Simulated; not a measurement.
**AlAsH3N: energy of protonation at one site in Python**

Aim: the energy of protonation at one site, for AlAsH3N, run from a script. SMILES: [NH]1[AlH][AsH]1.

Program: an electronic-structure code through its Python package. Level of theory: Hartree-Fock/def2-SVP. These are calculated values, not measurements.

**1. The structure**

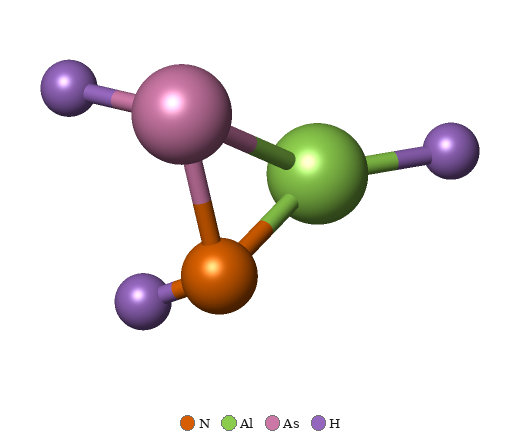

The starting structure, viewed from a chosen angle; nitrogen orange, aluminium green, arsenic pink, hydrogen purple.

No structure file is read: the coordinates are typed or built in the script.

**2. The script**

Input file alash3n_pa.py:

```python
import dft as az
from ase import Atoms
import numpy as np

atoms = Atoms(["N", "Al", "As", "H", "H", "H"], positions=[
    [-0.4282, -1.0161, -0.3118],
    [0.4052, 0.6445, -0.8248],
    [0.6453, -0.6944, 1.1616],
    [-1.3707, -0.697, -0.0368],
    [1.155, 1.4931, -1.9683],
    [-0.3645, 0.2058, 1.9339],
])
alash3n = az.Crystal.molecule_from_ase(atoms)

job = alash3n.calculation().basis(gaussian="def2-SVP").functional("hf")
symbols = [site.symbol for site in alash3n.cartesian_sites]
start = np.array([site.position_ang for site in alash3n.cartesian_sites], dtype=float)
rep = job.relax(force_tolerance=0.01, max_steps=100).run(threads=1, pin="off").report
end = np.array(rep["positions_ang"])

away = sum((end[0] - end[j]) / np.linalg.norm(end[0] - end[j]) for j in [1, 2, 3]) + np.array([0.15, 0.1, -0.2])
proton = end[0] + 1.0 * away / np.linalg.norm(away)
acid = az.Crystal.molecule()
for symbol, place in zip(symbols, end):
    acid = acid.atom(symbol, place.tolist())
acid = acid.atom("H", proton.tolist())
protonated = (
    acid.calculation()
    .basis(gaussian="def2-SVP")
    .functional("hf")
    .charge(1)
    .relax(force_tolerance=0.01, max_steps=80)
)
after = protonated.run(threads=1, pin="off").report
xyz = np.array(after["positions_ang"])
reach = np.linalg.norm(xyz[:-1] - xyz[-1], axis=1)
print(f"base {rep['free_energy_ev']:.5f} eV, protonated {after['free_energy_ev']:.5f} eV")
print(f"the proton ends {reach.min():.3f} A from {symbols[reach.argmin()]}{reach.argmin()}")
print(f"electronic proton affinity {23.060548 * (rep['free_energy_ev'] - after['free_energy_ev']):.1f} kcal/mol")
```

**3. The input behind the calls**

The engine receives this input (first run):

```yaml
crystal:
  periodic: [false, false, false]
  atoms:
    - { symbol: "N", position_ang: [-0.4282, -1.0161, -0.3118] }
    - { symbol: Al, position_ang: [0.4052, 0.6445, -0.8248] }
    - { symbol: As, position_ang: [0.6453, -0.6944, 1.1616] }
    - { symbol: H, position_ang: [-1.3707, -0.697, -0.0368] }
    - { symbol: H, position_ang: [1.155, 1.4931, -1.9683] }
    - { symbol: H, position_ang: [-0.3645, 0.2058, 1.9339] }
basis:
  gaussian:
    orbitals: def2-SVP
hamiltonian:
  xc: hf
relax:
  f_tol: 0.01
  max_steps: 100
```

**4. The run**

Run with:

```console
python alash3n_pa.py
```

What it wrote:

```text
base -68896.34021 eV, protonated -68906.62780 eV
the proton ends 1.012 A from N0
electronic proton affinity 237.2 kcal/mol
```

Run time: 45 s. Hardware: 1 thread of Arm Neoverse V1, shared host; peak memory 0.23 GiB.

**5. What changed from run to run**

The engine's inputs for the other runs:

Run 2, against run 1:

```diff
@@ -4,6 +4,7 @@
-    - { symbol: "N", position_ang: [-0.4282, -1.0161, -0.3118] }
-    - { symbol: Al, position_ang: [0.4052, 0.6445, -0.8248] }
-    - { symbol: As, position_ang: [0.6453, -0.6944, 1.1616] }
-    - { symbol: H, position_ang: [-1.3707, -0.697, -0.0368] }
-    - { symbol: H, position_ang: [1.155, 1.4931, -1.9683] }
-    - { symbol: H, position_ang: [-0.3645, 0.2058, 1.9339] }
+    - { symbol: "N", position_ang: [-0.6128107622443543, -0.6028967492918821, -0.3025754272325955] }
+    - { symbol: Al, position_ang: [0.5979426447583898, 0.5243849033104303, -0.7902776611959] }
+    - { symbol: As, position_ang: [0.5509822548183592, -0.7012389898620706, 1.242280785218362] }
+    - { symbol: H, position_ang: [-1.444907158489283, -1.1484380527247466, -0.3751936172940696] }
+    - { symbol: H, position_ang: [1.053523440015318, 1.4922995237569583, -1.9286154263407445] }
+    - { symbol: H, position_ang: [-0.10263041885842897, 0.37178936481131053, 2.1081813468449484] }
+    - { symbol: H, position_ang: [-1.0567435689990397, -0.5416414737106872, -1.1965393271191507] }
@@ -14,0 +16 @@
+total_charge: 1.0
@@ -17 +19 @@
-  max_steps: 100
+  max_steps: 80
```

**6. What the script built**

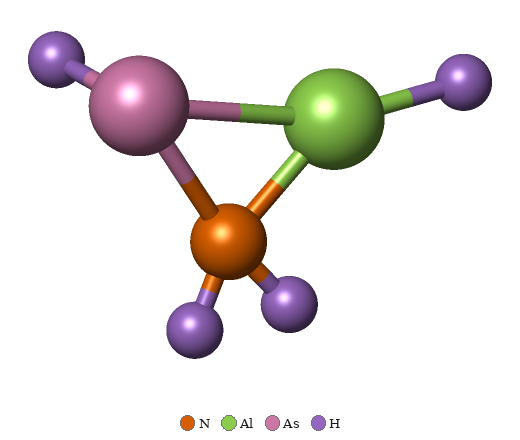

The system of run 2 as the script built it (7 atoms; nitrogen orange, aluminium green, arsenic pink, hydrogen purple).

**7. The engine's runs**

One row for each of the 2 runs:

```csv
run,system,relax.max_steps,energy (eV),SCF cycles in all,CPU time (s)
1,AlAsH3N,100,-68896.3402,102,19
2,"AlAsH4N, charge +1",80,-68906.6278,115,25
```

Totals carry meaning only in balanced differences at one level of theory.

**8. The relaxation of run 1, step by step**

Relaxation path:

```csv
step,E - E(step 1) (eV),largest force component (eV/Å)
1,0.0000,2.5997
2,-0.6265,2.1252
3,-0.9565,1.6179
4,-1.0912,0.5354
5,-1.1742,0.8294
6,-1.2281,0.7526
7,-1.2471,0.1163
8,-1.2463,0.0872
9,-1.2484,0.0513
10,-1.2484,0.0395
11,-1.2486,0.0129
12,-1.2486,0.0033
```

Step 1 is the start. Step 8 was tried and not accepted.

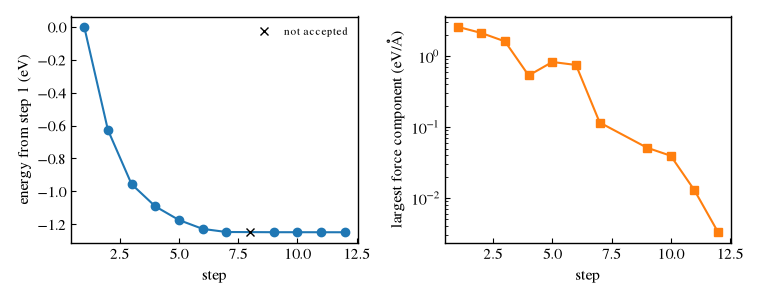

Energy and largest force along the relaxation.

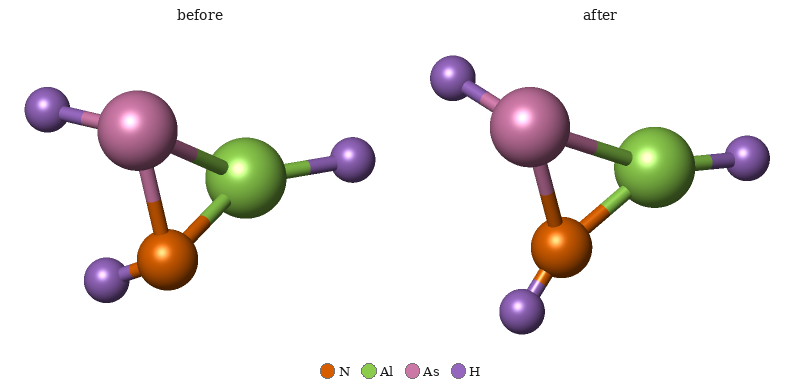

The structure before (left) and after (right) the relaxation, drawn at the same scale.

Before: Bond lengths: N1–Al2 1.928 Å, N1–As3 1.851 Å, Al2–As3 2.408 Å, N1–H4 1.032 Å, Al2–H5 1.609 Å, As3–H6 1.558 Å. Angles: N1–Al2–As3 49.0°, N1–Al2–H5 147.7°, As3–Al2–H5 146.4°, Al2–N1–As3 79.1°, Al2–N1–H4 101.5°, As3–N1–H4 105.3°, N1–As3–Al2 51.8°, N1–As3–H6 96.8°, Al2–As3–H6 91.3°.

After: Bond lengths: N1–Al2 1.725 Å, N1–As3 1.937 Å, Al2–As3 2.374 Å, N1–H4 0.998 Å, Al2–H5 1.562 Å, As3–H6 1.526 Å. Angles: N1–Al2–As3 53.6°, N1–Al2–H5 144.7°, As3–Al2–H5 161.7°, Al2–N1–As3 80.6°, Al2–N1–H4 157.3°, As3–N1–H4 122.1°, N1–As3–Al2 45.8°, N1–As3–H6 99.2°, Al2–As3–H6 97.5°.

**9. The relaxation of run 2, step by step**

Relaxation path:

```
step  energy from step 1 (eV)  largest force component (eV/Å)
   1                   0.0000                          3.9323
   2                  -0.8682                          4.1630
   3                  -1.4980                          3.4780
   4                  -1.8641                          2.8668
   5                  -2.2994                          3.1557
   6                  -2.7709                          2.0547
   7                  -3.0224                          1.1650
   8                  -3.1089                          0.7823
   9                  -3.1701                          1.0918
  10                  -3.2274                          0.1773
  11                  -3.2311                          0.0612
  12                  -3.2311                          0.0864
  13                  -3.2315                          0.0213
  14                  -3.2316                          0.0074
```

Step 1 is the start. Step 12 was tried and not accepted.

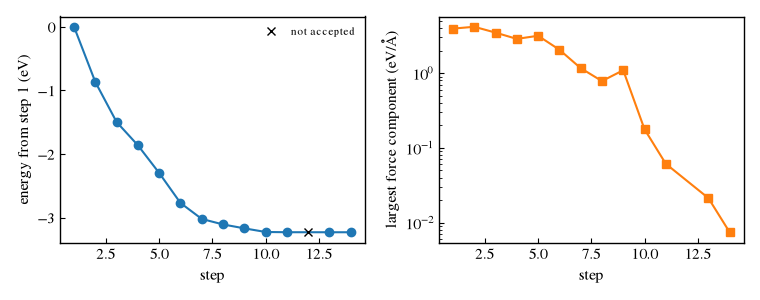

Energy and largest force along the relaxation.

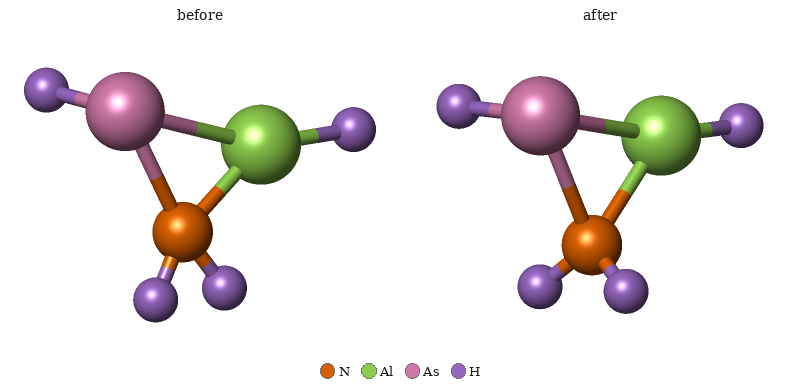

The structure before (left) and after (right) the relaxation, drawn at the same scale.

Before: Bond lengths: N1–Al2 1.725 Å, N1–As3 1.937 Å, Al2–As3 2.374 Å, N1–H4 0.998 Å, Al2–H5 1.562 Å, As3–H6 1.526 Å, N1–H7 1.000 Å. Angles: N1–Al2–As3 53.6°, N1–Al2–H5 144.7°, As3–Al2–H5 161.7°, Al2–N1–As3 80.6°, Al2–N1–H4 157.3°, Al2–N1–H7 91.1°, As3–N1–H4 122.1°, As3–N1–H7 169.4°, H4–N1–H7 66.3°, N1–As3–Al2 45.8°, N1–As3–H6 99.2°, Al2–As3–H6 97.5°.

After: Bond lengths: N1–Al2 1.915 Å, N1–As3 2.067 Å, Al2–As3 2.372 Å, N1–H4 1.012 Å, Al2–H5 1.544 Å, As3–H6 1.511 Å, N1–H7 1.012 Å. Angles: N1–Al2–As3 56.4°, N1–Al2–H5 135.0°, As3–Al2–H5 168.6°, Al2–N1–As3 73.0°, Al2–N1–H4 123.3°, Al2–N1–H7 121.8°, As3–N1–H4 116.1°, As3–N1–H7 112.1°, H4–N1–H7 106.4°, N1–As3–Al2 50.5°, N1–As3–H6 90.6°, Al2–As3–H6 90.1°.

**10. Summary of results**

| quantity | value |
| --- | --- |
| electronic proton affinity | 237.2 kcal/mol |
| runs compared | 2 |
| moves of the relaxation of run 1 | 10 |
| energy gained in run 1 | 1.249 eV |
| last largest force component of run 1 | 0.0033 eV/Å |
| moves of the relaxation of run 2 | 12 |
| energy gained in run 2 | 3.232 eV |
| last largest force component of run 2 | 0.0074 eV/Å |

Run 1: After 10 moves the largest shift is 0.569 Å, of atom 4 (H). Run 2: The relaxation took 12 moves; the largest shift is 0.979 Å, of atom 7 (H). So large a move can change the bonding: the results belong to the relaxed structure. What to keep in mind:
- The proton is put on one chosen atom, which needn't be the most basic site, so the molecule's proton affinity can be higher; the ends are stationary points, not checked by frequencies, and zero-point and thermal terms count only where printed.
